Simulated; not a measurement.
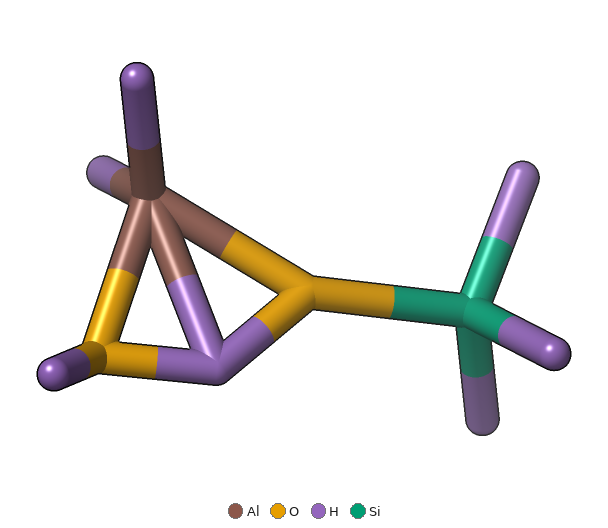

Geometry: start. Properties computed with RKS PBE0-D4/def2-SVP.

What is the dipole moment?

Answer. 2.89 D.

Run time: the PBE0-D4/def2-SVP run behind this (11 atoms in its input) took 55 s on 4 threads of Arm Neoverse V1. The host was shared, and the program was a development build.
